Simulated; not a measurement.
**TiSiH$_{4}$ClOF$_{3}$: molecular dynamics (part 1 of 3)**

System: TiSiH$_{4}$ClOF$_{3}$.
Method: RKS PBE/def2-SVP.

It belongs to a series of runs on one base structure; here: dynamics from the highest image of the converged band.

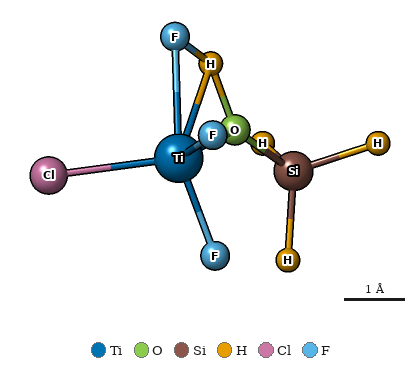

Fig. 1: The input geometry (ball-and-stick view, seen at a tilt). Sticks mark near contacts.

### The input
```yaml
crystal:
  periodic: [false, false, false]
  atoms:
    - { symbol: Ti, position_ang: [0.091461, 0.2778, 0.02693] }
    - { symbol: O, position_ang: [-0.255308, 0.274065, 1.967599] }
    - { symbol: Si, position_ang: [-1.252316, -0.465699, 3.137224] }
    - { symbol: H, position_ang: [-1.891897, -1.664584, 2.508385] }
    - { symbol: H, position_ang: [-0.387496, -0.864163, 4.297271] }
    - { symbol: H, position_ang: [-2.290808, 0.521089, 3.585919] }
    - { symbol: Cl, position_ang: [1.852893, -0.785683, -0.73388] }
    - { symbol: F, position_ang: [-0.459476, 1.509198, -1.072085] }
    - { symbol: F, position_ang: [-1.186157, -0.901409, -0.17273] }
    - { symbol: F, position_ang: [1.170751, 1.717168, 1.076125] }
    - { symbol: H, position_ang: [0.565751, 1.190418, 1.881442] }
basis:
  gaussian: { orbitals: def2-SVP }
hamiltonian:
  xc: pbe
md:
  timestep: 0.5
  n_steps: 200
  ensemble: nve
  temperature: 100.0
  initial_velocities: maxwell_boltzmann
  seed: 4760
```

Run on 4 threads of Arm Neoverse V1, 24 GiB of memory available, shared host.

Launched with:
```bash
dft run input.yaml --threads 4 --pin off --max-ram 5120MiB --backend cpu --events-out ev --progress --plain --runs-dir out
```

### What the program printed
```
Engine: dft, aarch64-unknown-linux-gnu
Functional definition: PBE
  parameter kappa = 0.804
  parameter beta = 0.06672455060314922
  exchange = pbe_x(kappa = kappa, mu = beta*pi^2/3)
  correlation = pbe_c(beta = beta)
1590 factors; their error is unknown
mean field evaluation 1: about -53734.8489 eV, gradient 7.6e1 eV
mean field evaluation 2: about -53338.9989 eV, gradient 4.5e2 eV
mean field evaluation 4: about -53731.0548 eV, gradient 8.5e1 eV
mean field evaluation 8: about -53744.6682 eV, gradient 1.3e0 eV
mean field evaluation 16: about -53744.5899 eV, gradient 2.2e-3 eV
mean field -53744.58985777 eV, -1975.0772478818 hartree, gradient 2.9e-5 eV, S^2 0.000000; 0 other end points of the search recorded, 0 dependent functions left out
the calculation of the forces begins
reference -53744.58995650 eV, -1975.0772515097 hartree; 46, 46 occupied and 97, 97 virtual orbitals, 1590 factors
md step     0: t =     0.00 fs  T =   100.0 K  F+E_penalty+E_count = -53744.58985777 eV  E_kin = 0.116334 eV  conserved = -53744.47352377 eV  (32 SCF iters)
these checks for a lower state are left out or cut short: starts, cluster_reference, orbital_swaps, neighbouring_geometries, increment
1590 factors; their error is unknown
mean field -53744.58827792 eV, -1975.0771898234 hartree, gradient 1.0e-5 eV, S^2 0.000000; 0 other end points of the search recorded, 0 dependent functions left out
the calculation of the forces begins
reference -53744.58837668 eV, -1975.0771934526 hartree; 46, 46 occupied and 97, 97 virtual orbitals, 1590 factors
md step     1: t =     0.50 fs  T =    98.7 K  F+E_penalty+E_count = -53744.58827792 eV  E_kin = 0.114766 eV  conserved = -53744.47351192 eV  (35 SCF iters)
[... from here on the SCF iterations and repeated set-up lines of each step are left out, up to the last step ...]
md step     2: t =     1.00 fs  T =    94.8 K  F+E_penalty+E_count = -53744.58372451 eV  E_kin = 0.110248 eV  conserved = -53744.47347676 eV  (35 SCF iters)
md step     3: t =     1.50 fs  T =    88.8 K  F+E_penalty+E_count = -53744.57677348 eV  E_kin = 0.103352 eV  conserved = -53744.47342148 eV  (35 SCF iters)
md step     4: t =     2.00 fs  T =    81.6 K  F+E_penalty+E_count = -53744.56830331 eV  E_kin = 0.094947 eV  conserved = -53744.47335593 eV  (35 SCF iters)
md step     5: t =     2.50 fs  T =    74.0 K  F+E_penalty+E_count = -53744.55935182 eV  E_kin = 0.086061 eV  conserved = -53744.47329077 eV  (36 SCF iters)
md step     6: t =     3.00 fs  T =    66.8 K  F+E_penalty+E_count = -53744.55094812 eV  E_kin = 0.077711 eV  conserved = -53744.47323703 eV  (36 SCF iters)
md step     7: t =     3.50 fs  T =    60.8 K  F+E_penalty+E_count = -53744.54394206 eV  E_kin = 0.070739 eV  conserved = -53744.47320323 eV  (35 SCF iters)
md step     8: t =     4.00 fs  T =    56.5 K  F+E_penalty+E_count = -53744.53886898 eV  E_kin = 0.065675 eV  conserved = -53744.47319410 eV  (28 SCF iters)
md step     9: t =     4.50 fs  T =    53.9 K  F+E_penalty+E_count = -53744.53587623 eV  E_kin = 0.062667 eV  conserved = -53744.47320925 eV  (27 SCF iters)
md step    10: t =     5.00 fs  T =    52.9 K  F+E_penalty+E_count = -53744.53472717 eV  E_kin = 0.061483 eV  conserved = -53744.47324375 eV  (27 SCF iters)
md step    11: t =     5.50 fs  T =    52.9 K  F+E_penalty+E_count = -53744.53487720 eV  E_kin = 0.061588 eV  conserved = -53744.47328960 eV  (28 SCF iters)
md step    12: t =     6.00 fs  T =    53.5 K  F+E_penalty+E_count = -53744.53560069 eV  E_kin = 0.062263 eV  conserved = -53744.47333729 eV  (27 SCF iters)
md step    13: t =     6.50 fs  T =    53.9 K  F+E_penalty+E_count = -53744.53614001 eV  E_kin = 0.062762 eV  conserved = -53744.47337785 eV  (35 SCF iters)
md step    14: t =     7.00 fs  T =    53.7 K  F+E_penalty+E_count = -53744.53584582 eV  E_kin = 0.062442 eV  conserved = -53744.47340376 eV  (35 SCF iters)
md step    15: t =     7.50 fs  T =    52.3 K  F+E_penalty+E_count = -53744.53428961 eV  E_kin = 0.060878 eV  conserved = -53744.47341184 eV  (35 SCF iters)
md step    16: t =     8.00 fs  T =    49.8 K  F+E_penalty+E_count = -53744.53132936 eV  E_kin = 0.057927 eV  conserved = -53744.47340188 eV  (35 SCF iters)
md step    17: t =     8.50 fs  T =    46.2 K  F+E_penalty+E_count = -53744.52712630 eV  E_kin = 0.053752 eV  conserved = -53744.47337387 eV  (35 SCF iters)
md step    18: t =     9.00 fs  T =    41.9 K  F+E_penalty+E_count = -53744.52212288 eV  E_kin = 0.048790 eV  conserved = -53744.47333270 eV  (35 SCF iters)
md step    19: t =     9.50 fs  T =    37.6 K  F+E_penalty+E_count = -53744.51697139 eV  E_kin = 0.043687 eV  conserved = -53744.47328469 eV  (33 SCF iters)
md step    20: t =    10.00 fs  T =    33.7 K  F+E_penalty+E_count = -53744.51243366 eV  E_kin = 0.039196 eV  conserved = -53744.47323794 eV  (28 SCF iters)
md step    21: t =    10.50 fs  T =    31.0 K  F+E_penalty+E_count = -53744.50925769 eV  E_kin = 0.036058 eV  conserved = -53744.47319995 eV  (27 SCF iters)
md step    22: t =    11.00 fs  T =    30.0 K  F+E_penalty+E_count = -53744.50805251 eV  E_kin = 0.034875 eV  conserved = -53744.47317707 eV  (27 SCF iters)
md step    23: t =    11.50 fs  T =    31.0 K  F+E_penalty+E_count = -53744.50917996 eV  E_kin = 0.036006 eV  conserved = -53744.47317444 eV  (27 SCF iters)
md step    24: t =    12.00 fs  T =    33.9 K  F+E_penalty+E_count = -53744.51268016 eV  E_kin = 0.039487 eV  conserved = -53744.47319348 eV  (26 SCF iters)
md step    25: t =    12.50 fs  T =    38.7 K  F+E_penalty+E_count = -53744.51825098 eV  E_kin = 0.045019 eV  conserved = -53744.47323187 eV  (28 SCF iters)
md step    26: t =    13.00 fs  T =    44.7 K  F+E_penalty+E_count = -53744.52528515 eV  E_kin = 0.052001 eV  conserved = -53744.47328390 eV  (28 SCF iters)
md step    27: t =    13.50 fs  T =    51.2 K  F+E_penalty+E_count = -53744.53295998 eV  E_kin = 0.059619 eV  conserved = -53744.47334100 eV  (36 SCF iters)
md step    28: t =    14.00 fs  T =    57.6 K  F+E_penalty+E_count = -53744.54036684 eV  E_kin = 0.066972 eV  conserved = -53744.47339519 eV  (36 SCF iters)
md step    29: t =    14.50 fs  T =    62.9 K  F+E_penalty+E_count = -53744.54665016 eV  E_kin = 0.073213 eV  conserved = -53744.47343694 eV  (36 SCF iters)
md step    30: t =    15.00 fs  T =    66.8 K  F+E_penalty+E_count = -53744.55114537 eV  E_kin = 0.077684 eV  conserved = -53744.47346089 eV  (36 SCF iters)
md step    31: t =    15.50 fs  T =    68.8 K  F+E_penalty+E_count = -53744.55347720 eV  E_kin = 0.080014 eV  conserved = -53744.47346308 eV  (36 SCF iters)
md step    32: t =    16.00 fs  T =    68.9 K  F+E_penalty+E_count = -53744.55361635 eV  E_kin = 0.080171 eV  conserved = -53744.47344494 eV  (35 SCF iters)
md step    33: t =    16.50 fs  T =    67.4 K  F+E_penalty+E_count = -53744.55186932 eV  E_kin = 0.078461 eV  conserved = -53744.47340825 eV  (36 SCF iters)
md step    34: t =    17.00 fs  T =    64.9 K  F+E_penalty+E_count = -53744.54882009 eV  E_kin = 0.075459 eV  conserved = -53744.47336150 eV  (36 SCF iters)
md step    35: t =    17.50 fs  T =    61.8 K  F+E_penalty+E_count = -53744.54520955 eV  E_kin = 0.071896 eV  conserved = -53744.47331382 eV  (35 SCF iters)
md step    36: t =    18.00 fs  T =    58.9 K  F+E_penalty+E_count = -53744.54179138 eV  E_kin = 0.068517 eV  conserved = -53744.47327479 eV  (36 SCF iters)
md step    37: t =    18.50 fs  T =    56.7 K  F+E_penalty+E_count = -53744.53918452 eV  E_kin = 0.065933 eV  conserved = -53744.47325169 eV  (36 SCF iters)
md step    38: t =    19.00 fs  T =    55.5 K  F+E_penalty+E_count = -53744.53775746 eV  E_kin = 0.064509 eV  conserved = -53744.47324831 eV  (36 SCF iters)
md step    39: t =    19.50 fs  T =    55.3 K  F+E_penalty+E_count = -53744.53756824 eV  E_kin = 0.064304 eV  conserved = -53744.47326406 eV  (36 SCF iters)
md step    40: t =    20.00 fs  T =    55.9 K  F+E_penalty+E_count = -53744.53837250 eV  E_kin = 0.065078 eV  conserved = -53744.47329451 eV  (33 SCF iters)
md step    41: t =    20.50 fs  T =    57.0 K  F+E_penalty+E_count = -53744.53969279 eV  E_kin = 0.066360 eV  conserved = -53744.47333235 eV  (36 SCF iters)
md step    42: t =    21.00 fs  T =    58.1 K  F+E_penalty+E_count = -53744.54093000 eV  E_kin = 0.067560 eV  conserved = -53744.47336981 eV  (36 SCF iters)
md step    43: t =    21.50 fs  T =    58.5 K  F+E_penalty+E_count = -53744.54148673 eV  E_kin = 0.068087 eV  conserved = -53744.47339978 eV  (36 SCF iters)
md step    44: t =    22.00 fs  T =    58.0 K  F+E_penalty+E_count = -53744.54087907 eV  E_kin = 0.067462 eV  conserved = -53744.47341703 eV  (36 SCF iters)
md step    45: t =    22.50 fs  T =    56.2 K  F+E_penalty+E_count = -53744.53881910 eV  E_kin = 0.065400 eV  conserved = -53744.47341959 eV  (36 SCF iters)
md step    46: t =    23.00 fs  T =    53.2 K  F+E_penalty+E_count = -53744.53525703 eV  E_kin = 0.061851 eV  conserved = -53744.47340604 eV  (36 SCF iters)
md step    47: t =    23.50 fs  T =    49.0 K  F+E_penalty+E_count = -53744.53039355 eV  E_kin = 0.057014 eV  conserved = -53744.47337923 eV  (36 SCF iters)
md step    48: t =    24.00 fs  T =    44.1 K  F+E_penalty+E_count = -53744.52465114 eV  E_kin = 0.051310 eV  conserved = -53744.47334135 eV  (36 SCF iters)
md step    49: t =    24.50 fs  T =    39.0 K  F+E_penalty+E_count = -53744.51862641 eV  E_kin = 0.045329 eV  conserved = -53744.47329769 eV  (28 SCF iters)
md step    50: t =    25.00 fs  T =    34.2 K  F+E_penalty+E_count = -53744.51301297 eV  E_kin = 0.039759 eV  conserved = -53744.47325360 eV  (28 SCF iters)
md step    51: t =    25.50 fs  T =    30.3 K  F+E_penalty+E_count = -53744.50851111 eV  E_kin = 0.035296 eV  conserved = -53744.47321534 eV  (28 SCF iters)
md step    52: t =    26.00 fs  T =    28.0 K  F+E_penalty+E_count = -53744.50572722 eV  E_kin = 0.032538 eV  conserved = -53744.47318892 eV  (28 SCF iters)
md step    53: t =    26.50 fs  T =    27.4 K  F+E_penalty+E_count = -53744.50507861 eV  E_kin = 0.031899 eV  conserved = -53744.47317940 eV  (27 SCF iters)
md step    54: t =    27.00 fs  T =    28.8 K  F+E_penalty+E_count = -53744.50671810 eV  E_kin = 0.033530 eV  conserved = -53744.47318855 eV  (27 SCF iters)
md step    55: t =    27.50 fs  T =    32.0 K  F+E_penalty+E_count = -53744.51049905 eV  E_kin = 0.037283 eV  conserved = -53744.47321602 eV  (28 SCF iters)
md step    56: t =    28.00 fs  T =    36.7 K  F+E_penalty+E_count = -53744.51598552 eV  E_kin = 0.042728 eV  conserved = -53744.47325799 eV  (28 SCF iters)
md step    57: t =    28.50 fs  T =    42.3 K  F+E_penalty+E_count = -53744.52251466 eV  E_kin = 0.049206 eV  conserved = -53744.47330836 eV  (35 SCF iters)
md step    58: t =    29.00 fs  T =    48.1 K  F+E_penalty+E_count = -53744.52929829 eV  E_kin = 0.055940 eV  conserved = -53744.47335822 eV  (36 SCF iters)
md step    59: t =    29.50 fs  T =    53.4 K  F+E_penalty+E_count = -53744.53555346 eV  E_kin = 0.062154 eV  conserved = -53744.47339972 eV  (36 SCF iters)
md step    60: t =    30.00 fs  T =    57.8 K  F+E_penalty+E_count = -53744.54063100 eV  E_kin = 0.067205 eV  conserved = -53744.47342573 eV  (36 SCF iters)
md step    61: t =    30.50 fs  T =    60.8 K  F+E_penalty+E_count = -53744.54412686 eV  E_kin = 0.070695 eV  conserved = -53744.47343198 eV  (33 SCF iters)
md step    62: t =    31.00 fs  T =    62.3 K  F+E_penalty+E_count = -53744.54595189 eV  E_kin = 0.072534 eV  conserved = -53744.47341790 eV  (36 SCF iters)
md step    63: t =    31.50 fs  T =    62.7 K  F+E_penalty+E_count = -53744.54634583 eV  E_kin = 0.072960 eV  conserved = -53744.47338567 eV  (35 SCF iters)
md step    64: t =    32.00 fs  T =    62.3 K  F+E_penalty+E_count = -53744.54583306 eV  E_kin = 0.072492 eV  conserved = -53744.47334113 eV  (35 SCF iters)
md step    65: t =    32.50 fs  T =    61.7 K  F+E_penalty+E_count = -53744.54512145 eV  E_kin = 0.071828 eV  conserved = -53744.47329382 eV  (36 SCF iters)
md step    66: t =    33.00 fs  T =    61.6 K  F+E_penalty+E_count = -53744.54495839 eV  E_kin = 0.071705 eV  conserved = -53744.47325383 eV  (36 SCF iters)
md step    67: t =    33.50 fs  T =    62.5 K  F+E_penalty+E_count = -53744.54597505 eV  E_kin = 0.072745 eV  conserved = -53744.47322977 eV  (35 SCF iters)
md step    68: t =    34.00 fs  T =    64.7 K  F+E_penalty+E_count = -53744.54855079 eV  E_kin = 0.075324 eV  conserved = -53744.47322706 eV  (36 SCF iters)
md step    69: t =    34.50 fs  T =    68.3 K  F+E_penalty+E_count = -53744.55272845 eV  E_kin = 0.079482 eV  conserved = -53744.47324672 eV  (36 SCF iters)
md step    70: t =    35.00 fs  T =    73.0 K  F+E_penalty+E_count = -53744.55819933 eV  E_kin = 0.084915 eV  conserved = -53744.47328418 eV  (36 SCF iters)
md step    71: t =    35.50 fs  T =    78.2 K  F+E_penalty+E_count = -53744.56436459 eV  E_kin = 0.091031 eV  conserved = -53744.47333338 eV  (34 SCF iters)
md step    72: t =    36.00 fs  T =    83.4 K  F+E_penalty+E_count = -53744.57044599 eV  E_kin = 0.097062 eV  conserved = -53744.47338436 eV  (35 SCF iters)
md step    73: t =    36.50 fs  T =    87.9 K  F+E_penalty+E_count = -53744.57563207 eV  E_kin = 0.102204 eV  conserved = -53744.47342840 eV  (35 SCF iters)
md step    74: t =    37.00 fs  T =    90.9 K  F+E_penalty+E_count = -53744.57921799 eV  E_kin = 0.105760 eV  conserved = -53744.47345839 eV  (35 SCF iters)
md step    75: t =    37.50 fs  T =    92.2 K  F+E_penalty+E_count = -53744.58071955 eV  E_kin = 0.107249 eV  conserved = -53744.47347012 eV  (35 SCF iters)
md step    76: t =    38.00 fs  T =    91.5 K  F+E_penalty+E_count = -53744.57994400 eV  E_kin = 0.106482 eV  conserved = -53744.47346184 eV  (35 SCF iters)
md step    77: t =    38.50 fs  T =    89.0 K  F+E_penalty+E_count = -53744.57701496 eV  E_kin = 0.103581 eV  conserved = -53744.47343445 eV  (35 SCF iters)
md step    78: t =    39.00 fs  T =    85.1 K  F+E_penalty+E_count = -53744.57235339 eV  E_kin = 0.098960 eV  conserved = -53744.47339296 eV  (35 SCF iters)
md step    79: t =    39.50 fs  T =    80.2 K  F+E_penalty+E_count = -53744.56661407 eV  E_kin = 0.093272 eV  conserved = -53744.47334243 eV  (34 SCF iters)
md step    80: t =    40.00 fs  T =    75.0 K  F+E_penalty+E_count = -53744.56059748 eV  E_kin = 0.087308 eV  conserved = -53744.47328973 eV  (33 SCF iters)
md step    81: t =    40.50 fs  T =    70.4 K  F+E_penalty+E_count = -53744.55513867 eV  E_kin = 0.081896 eV  conserved = -53744.47324234 eV  (28 SCF iters)
md step    82: t =    41.00 fs  T =    66.9 K  F+E_penalty+E_count = -53744.55098883 eV  E_kin = 0.077782 eV  conserved = -53744.47320711 eV  (28 SCF iters)
md step    83: t =    41.50 fs  T =    64.9 K  F+E_penalty+E_count = -53744.54870561 eV  E_kin = 0.075516 eV  conserved = -53744.47318948 eV  (26 SCF iters)
md step    84: t =    42.00 fs  T =    64.8 K  F+E_penalty+E_count = -53744.54856768 eV  E_kin = 0.075375 eV  conserved = -53744.47319227 eV  (27 SCF iters)
md step    85: t =    42.50 fs  T =    66.5 K  F+E_penalty+E_count = -53744.55053020 eV  E_kin = 0.077315 eV  conserved = -53744.47321520 eV  (27 SCF iters)
md step    86: t =    43.00 fs  T =    69.6 K  F+E_penalty+E_count = -53744.55423069 eV  E_kin = 0.080976 eV  conserved = -53744.47325449 eV  (27 SCF iters)
md step    87: t =    43.50 fs  T =    73.7 K  F+E_penalty+E_count = -53744.55904853 eV  E_kin = 0.085745 eV  conserved = -53744.47330371 eV  (34 SCF iters)
md step    88: t =    44.00 fs  T =    78.1 K  F+E_penalty+E_count = -53744.56420924 eV  E_kin = 0.090855 eV  conserved = -53744.47335431 eV  (34 SCF iters)
md step    89: t =    44.50 fs  T =    82.1 K  F+E_penalty+E_count = -53744.56891871 eV  E_kin = 0.095521 eV  conserved = -53744.47339736 eV  (34 SCF iters)
md step    90: t =    45.00 fs  T =    85.2 K  F+E_penalty+E_count = -53744.57250321 eV  E_kin = 0.099079 eV  conserved = -53744.47342446 eV  (34 SCF iters)
md step    91: t =    45.50 fs  T =    86.9 K  F+E_penalty+E_count = -53744.57453470 eV  E_kin = 0.101103 eV  conserved = -53744.47343147 eV  (34 SCF iters)
md step    92: t =    46.00 fs  T =    87.2 K  F+E_penalty+E_count = -53744.57491011 eV  E_kin = 0.101494 eV  conserved = -53744.47341616 eV  (34 SCF iters)
md step    93: t =    46.50 fs  T =    86.4 K  F+E_penalty+E_count = -53744.57387878 eV  E_kin = 0.100497 eV  conserved = -53744.47338164 eV  (34 SCF iters)
md step    94: t =    47.00 fs  T =    84.8 K  F+E_penalty+E_count = -53744.57199851 eV  E_kin = 0.098664 eV  conserved = -53744.47333404 eV  (34 SCF iters)
md step    95: t =    47.50 fs  T =    83.2 K  F+E_penalty+E_count = -53744.57003045 eV  E_kin = 0.096748 eV  conserved = -53744.47328249 eV  (35 SCF iters)
md step    96: t =    48.00 fs  T =    82.1 K  F+E_penalty+E_count = -53744.56878657 eV  E_kin = 0.095548 eV  conserved = -53744.47323873 eV  (35 SCF iters)
md step    97: t =    48.50 fs  T =    82.3 K  F+E_penalty+E_count = -53744.56895533 eV  E_kin = 0.095743 eV  conserved = -53744.47321248 eV  (34 SCF iters)
md step    98: t =    49.00 fs  T =    84.0 K  F+E_penalty+E_count = -53744.57095052 eV  E_kin = 0.097741 eV  conserved = -53744.47320984 eV  (34 SCF iters)
md step    99: t =    49.50 fs  T =    87.3 K  F+E_penalty+E_count = -53744.57481671 eV  E_kin = 0.101585 eV  conserved = -53744.47323168 eV  (34 SCF iters)
md step   100: t =    50.00 fs  T =    91.9 K  F+E_penalty+E_count = -53744.58021668 eV  E_kin = 0.106944 eV  conserved = -53744.47327281 eV  (34 SCF iters)
md step   101: t =    50.50 fs  T =    97.3 K  F+E_penalty+E_count = -53744.58650704 eV  E_kin = 0.113182 eV  conserved = -53744.47332473 eV  (33 SCF iters)
md step   102: t =    51.00 fs  T =   102.7 K  F+E_penalty+E_count = -53744.59287625 eV  E_kin = 0.119500 eV  conserved = -53744.47337628 eV  (34 SCF iters)
md step   103: t =    51.50 fs  T =   107.5 K  F+E_penalty+E_count = -53744.59851335 eV  E_kin = 0.125095 eV  conserved = -53744.47341787 eV  (34 SCF iters)
md step   104: t =    52.00 fs  T =   111.2 K  F+E_penalty+E_count = -53744.60275775 eV  E_kin = 0.129314 eV  conserved = -53744.47344342 eV  (34 SCF iters)
md step   105: t =    52.50 fs  T =   113.2 K  F+E_penalty+E_count = -53744.60519635 eV  E_kin = 0.131745 eV  conserved = -53744.47345125 eV  (34 SCF iters)
md step   106: t =    53.00 fs  T =   113.7 K  F+E_penalty+E_count = -53744.60569175 eV  E_kin = 0.132248 eV  conserved = -53744.47344383 eV  (34 SCF iters)
md step   107: t =    53.50 fs  T =   112.5 K  F+E_penalty+E_count = -53744.60434828 eV  E_kin = 0.130923 eV  conserved = -53744.47342503 eV  (34 SCF iters)
md step   108: t =    54.00 fs  T =   110.1 K  F+E_penalty+E_count = -53744.60144774 eV  E_kin = 0.128047 eV  conserved = -53744.47340044 eV  (34 SCF iters)
```

Run time: the PBE/def2-SVP dynamics run behind this (11 atoms in its input) needed 8 min of wall time on 4 threads of Arm Neoverse V1. The machine was shared with other jobs. The program was a development build.
